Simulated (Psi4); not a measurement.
# Polarizability calculation, with input and output: SiHClO

The run: polarizability calculation of SiHClO, SMILES O[Si]Cl. Method and program: HF/cc-pwCVTZ, RHF (Psi4 1.11).

The geometry comes from this level: PBE0-D4/def2-TZVP.

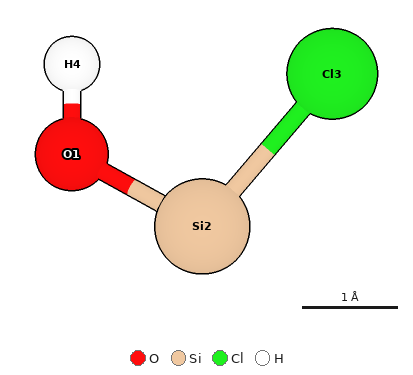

**Figure 1.** The structure as given in the input (ball-and-stick view, seen at a tilt; atoms are numbered from 1 in the order of the input). Bond lengths as drawn: Cl–Si 2.11 Å, H–O 0.96 Å and O–Si 1.64 Å.

Key numbers

| quantity | value |
| --- | --- |
| outcome | converged |
| total energy | −824.019572 hartree |
| basis functions | 175 |
| HOMO | −10.10 eV |
| LUMO | 1.20 eV |
| dipole moment | 0.98 D |
| hardware | 1 thread of Intel Xeon (Sapphire Rapids), 64 GiB of memory available, shared host |
| wall time | 7.2 s |
| peak memory | 0.35 GiB |

Input (run.py)
```python
import psi4

psi4.set_memory(1600000000)
psi4.set_num_threads(1)
psi4.core.set_output_file('run.log', False)

m = psi4.geometry("""
O     -1.72305228     0.85075470    -0.58335845
Si    -0.82051908    -1.49231672     1.22265280
Cl     3.14129174    -1.32469801     0.79633059
H     -0.49284057     1.85268749    -1.47398638
units au
symmetry c1
""")

psi4.set_options({
    'puream': True,
    'scf_type': 'df',
})

e_tot = psi4.properties("hf/cc-pwCVTZ", properties=['dipole_polarizabilities'])
print(f'total energy {e_tot:.8f} hartree = {e_tot * 27.211386:.5f} eV')
for k, v in sorted(psi4.core.scalar_variables().items()):
    print(f'{k:45s} {v:18.10f}')
```

Launch command:
```bash
python run.py
```

Log
```
=> Loading Basis Set <=

    Name: CC-PWCVTZ
    Role: ORBITAL
    Keyword: BASIS

         ---------------------------------------------------------
                                   SCF
                              RHF Reference
                        1 Threads,   1525 MiB Core
         ---------------------------------------------------------

  ==> Geometry <==

    Molecular point group: c1
    Full point group: C1

    Geometry (in Bohr), charge = 0, multiplicity = 1:

       Center              X                  Y                   Z               Mass
    ------------   -----------------  -----------------  -----------------  -----------------
         O           -2.458963285376     1.758822444233    -1.224227679409    15.994914619570
         SI          -1.556430085376    -0.584248975767     0.581783570591    27.976926534650
         CL           2.405380734624    -0.416630265767     0.155461360591    34.968852682000
         H           -1.228751575376     2.760755234233    -2.114855609409     1.007825032230

  Running in c1 symmetry.

  Rotational constants: A =      0.72466  B =      0.15170  C =      0.12544 [cm^-1]
  Rotational constants: A =  21724.85914  B =   4547.83275  C =   3760.59775 [MHz]
  Nuclear repulsion =  131.427828356113906

  Charge       = 0
  Multiplicity = 1
  Electrons    = 40
  Nalpha       = 20
  Nbeta        = 20

  ==> Algorithm <==

  SCF Algorithm Type is DF.
  DIIS enabled.
  MOM disabled.
  Fractional occupation disabled.
  Guess Type is SAD.
  Energy threshold   = 1.00e-06
  Density threshold  = 1.00e-06
  Integral threshold = 1.00e-12

  ==> Primary Basis <==

  Basis Set: CC-PWCVTZ
    Blend: CC-PWCVTZ
    Number of shells: 59
    Number of basis functions: 175
    Number of Cartesian functions: 202
    Spherical Harmonics?: true
    Max angular momentum: 3

   => Loading Basis Set <=

    Name: (CC-PWCVTZ AUX)
    Role: JKFIT
    Keyword: DF_BASIS_SCF

  ==> Integral Setup <==

  DFHelper Memory: AOs need 0.082 GiB; user supplied 1.118 GiB.
  SCF_SUBTYPE=INCORE selected. In-core MEM_DF algorithm will be used.
  Using in-core AOs.

  ==> MemDFJK: Density-Fitted J/K Matrices <==

    J tasked:                   Yes
    K tasked:                   Yes
    wK tasked:                   No
    Memory [MiB]:              1144
    Algorithm:                 Core
    Schwarz Cutoff:           1E-12
    Mask sparsity (%):       6.3151
    Fitting Condition:        1E-10

   => Auxiliary Basis Set <=

  Basis Set: (CC-PWCVTZ AUX)
    Blend: CC-PVTZ-JKFIT
    Number of shells: 109
    Number of basis functions: 351
    Number of Cartesian functions: 421
    Spherical Harmonics?: true
    Max angular momentum: 4

  Minimum eigenvalue in the overlap matrix is 1.8131013313E-03.
  Reciprocal condition number of the overlap matrix is 3.4834448380E-04.
    Using symmetric orthogonalization.

  ==> Pre-Iterations <==

  SCF Guess: Superposition of Atomic Densities via on-the-fly atomic UHF (no occupation information).

   -------------------------
    Irrep   Nso     Nmo
   -------------------------
     A        175     175
   -------------------------
    Total     175     175
   -------------------------

  ==> Iterations <==

                           Total Energy        Delta E     RMS |[F,P]|

   @DF-RHF iter SAD:  -823.23717058106195   -8.23237e+02   0.00000e+00
   @DF-RHF iter   1:  -823.93677278680389   -6.99602e-01   2.82198e-03 ADIIS/DIIS
   @DF-RHF iter   2:  -823.98692311480795   -5.01503e-02   1.82490e-03 ADIIS/DIIS
   @DF-RHF iter   3:  -824.01876130505764   -3.18382e-02   2.11969e-04 ADIIS/DIIS
   @DF-RHF iter   4:  -824.01947210560843   -7.10801e-04   6.06368e-05 DIIS
   @DF-RHF iter   5:  -824.01956345380722   -9.13482e-05   1.38347e-05 DIIS
   @DF-RHF iter   6:  -824.01957087189908   -7.41809e-06   5.32695e-06 DIIS
   @DF-RHF iter   7:  -824.01957213924140   -1.26734e-06   1.41493e-06 DIIS
   @DF-RHF iter   8:  -824.01957225197077   -1.12729e-07   3.96306e-07 DIIS
  Energy and wave function converged.

  ==> Post-Iterations <==

    Orbital Energies [Eh]
    ---------------------

    Doubly Occupied:

       1A   -104.825994     2A    -68.846560     3A    -20.587657
       4A    -10.552789     5A     -8.018870     6A     -8.018223
       7A     -8.018097     8A     -6.186408     9A     -4.288364
      10A     -4.287887    11A     -4.287175    12A     -1.371709
      13A     -1.090289    14A     -0.765134    15A     -0.634766
      16A     -0.556531    17A     -0.550759    18A     -0.472099
      19A     -0.468909    20A     -0.371231

    Virtual:

      21A      0.044118    22A      0.125994    23A      0.148211
      24A      0.187195    25A      0.254564    26A      0.335997
      27A      0.336066    28A      0.367059    29A      0.380405
      30A      0.383549    31A      0.412606    32A      0.424656
      33A      0.510655    34A      0.511269    35A      0.548411
      36A      0.605795    37A      0.632862    38A      0.642813
      39A      0.677199    40A      0.706442    41A      0.763746
      42A      0.778833    43A      0.814519    44A      0.841908
      45A      0.890417    46A      0.943183    47A      1.007960
      48A      1.054594    49A      1.128031    50A      1.144061
      51A      1.148507    52A      1.201701    53A      1.237911
      54A      1.252500    55A      1.287533    56A      1.325386
      57A      1.333384    58A      1.395829    59A      1.443043
      60A      1.449663    61A      1.564391    62A      1.639283
      63A      1.721728    64A      2.020071    65A      2.140369
      66A      2.140577    67A      2.148687    68A      2.161060
      69A      2.187462    70A      2.222705    71A      2.275062
      72A      2.288496    73A      2.318568    74A      2.409745
      75A      2.416862    76A      2.426263    77A      2.448729
      78A      2.476931    79A      2.506050    80A      2.523784
      81A      2.545280    82A      2.587880    83A      2.675492
      84A      2.748374    85A      2.812316    86A      2.981893
      87A      3.284658    88A      3.310610    89A      3.506442
      90A      3.555589    91A      3.732381    92A      3.985619
      93A      3.993370    94A      4.042838    95A      4.109482
      96A      4.115438    97A      4.173250    98A      4.202073
      99A      4.414099   100A      4.456195   101A      4.570524
     102A      4.729563   103A      4.992892   104A      5.220957
     105A      5.451100   106A      5.557141   107A      5.599670
     108A      5.743896   109A      5.821622   110A      6.004890
     111A      6.022107   112A      6.042667   113A      6.079992
     114A      6.113523   115A      6.167945   116A      6.371843
     117A      6.898857   118A      6.996931   119A      7.013497
     120A      7.088339   121A      7.126889   122A      7.365195
     123A      7.517840   124A      7.522812   125A      7.564485
     126A      7.614703   127A      7.642614   128A      7.726629
     129A      7.806608   130A      8.256299   131A      9.483198
     132A      9.784514   133A      9.854651   134A      9.855610
     135A      9.868342   136A      9.871892   137A      9.924070
     138A      9.945804   139A     10.016550   140A     10.036521
     141A     10.768613   142A     10.792156   143A     11.200218
     144A     15.628051   145A     17.334540   146A     17.360828
     147A     17.394003   148A     17.480085   149A     17.653439
     150A     18.983192   151A     19.345814   152A     19.796013
     153A     22.453281   154A     30.109217   155A     30.184851
     156A     30.192656   157A     30.365974   158A     30.557313
     159A     31.959960   160A     31.963655   161A     32.018438
     162A     32.031946   163A     32.077396   164A     37.057815
     165A     37.327749   166A     37.426279   167A     44.021214
     168A     44.037939   169A     44.326845   170A     45.312143
     171A     89.489399   172A     90.397582   173A     90.662824
     174A     90.996812   175A    107.621380

    Final Occupation by Irrep:
              A
    DOCC [    20 ]
    NA   [    20 ]
    NB   [    20 ]

  @DF-RHF Final Energy:  -824.01957225197077

   => Energetics <=

    Nuclear Repulsion Energy =            131.4278283561139062
    One-Electron Energy =               -1402.4958984643403710
    Two-Electron Energy =                 447.0484978562558354
    Total Energy =                       -824.0195722519706578

Computation Completed

Properties will be evaluated at   0.000000,   0.000000,   0.000000 [a0]

Properties computed using the HF density matrix

 Multipole Moments:

 ------------------------------------------------------------------------------------
     Multipole            Electronic (a.u.)      Nuclear  (a.u.)        Total (a.u.)
 ------------------------------------------------------------------------------------

 L = 1.  Multiply by 2.5417464519 to convert [e a0] to [Debye]
 Dipole X            :          1.6977801           -1.7990066           -0.1012265
 Dipole Y            :         -1.2753631            1.5691346            0.2937715
 Dipole Z            :          0.8938992           -1.1208639           -0.2269647
 Magnitude           :                                                    0.3847876

 ------------------------------------------------------------------------------------

         ---------------------------------------------------------
                       CPSCF Linear Response Solver
         ---------------------------------------------------------

   ==> Requested Responses <==

    Dipole polarizabilities

   ==> Coupled-Perturbed RHF Solver <==

    Maxiter             =         100
    Convergence         =   1.000E-06
    Number of equations =           3
   -----------------------------------------------------
     Iter   Residual RMS      Max RMS  Remain  Time [s]
   -----------------------------------------------------
    Guess      2.182e+00    2.247e+00       3         0
        1      8.655e-01    9.451e-01       3         1
        2      3.038e-01    3.449e-01       3         1
        3      1.017e-01    1.119e-01       3         1
        4      4.582e-02    5.177e-02       3         1
        5      1.569e-02    1.670e-02       3         1
        6      4.353e-03    4.743e-03       3         2
        7      1.220e-03    1.480e-03       3         2
        8      3.261e-04    3.964e-04       3         2
        9      1.150e-04    1.338e-04       3         2
       10      2.487e-05    2.949e-05       3         2
       11      9.434e-06    1.028e-05       3         3
       12      2.607e-06    2.754e-06       3         3
       13      5.618e-07    5.719e-07       0         3
   -----------------------------------------------------

    Solver has converged.

   ==> Response Properties <==

    => Dipole polarizabilities <=

              X          Y          Z
    ----- ---------- ---------- ----------
      X     50.63275   -0.35838   -0.93492
      Y     -0.35838   35.52852   -1.13268
      Z     -0.93492   -1.13268   35.05102

	total time  =          5 seconds =       0.08 minutes
```

Standard output
```
total energy -824.01957225 hartree = -22422.71465 eV
CURRENT ENERGY                                   -824.0195722520
CURRENT REFERENCE ENERGY                         -824.0195722520
DD SOLVATION ENERGY                                 0.0000000000
DIPOLE POLARIZABILITY XX                           50.6327497318
DIPOLE POLARIZABILITY XY                           -0.3583840146
DIPOLE POLARIZABILITY XZ                           -0.9349227737
DIPOLE POLARIZABILITY YX                           -0.3583844872
DIPOLE POLARIZABILITY YY                           35.5285220993
DIPOLE POLARIZABILITY YZ                           -1.1326766984
DIPOLE POLARIZABILITY ZX                           -0.9349218142
DIPOLE POLARIZABILITY ZY                           -1.1326767779
DIPOLE POLARIZABILITY ZZ                           35.0510222443
HF KINETIC ENERGY                                 823.9248251400
HF POTENTIAL ENERGY                             -1647.9443973920
HF TOTAL ENERGY                                  -824.0195722520
HF VIRIAL RATIO                                     2.0001149949
NUCLEAR REPULSION ENERGY                          131.4278283561
ONE-ELECTRON ENERGY                             -1402.4958984643
PCM POLARIZATION ENERGY                             0.0000000000
PE ENERGY                                           0.0000000000
SCF ITERATION ENERGY                             -824.0195722520
SCF ITERATIONS                                      8.0000000000
SCF TOTAL ENERGY                                 -824.0195722520
TWO-ELECTRON ENERGY                               447.0484978563
```

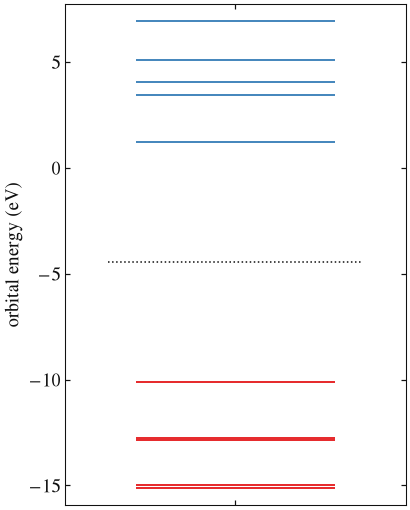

**Figure 2.** Orbital energies near the frontier; the dotted line parts filled from empty levels, and levels within 0.02 eV of each other stand side by side. Highest filled −10.10 eV, lowest empty 1.20 eV, 11.30 eV apart.
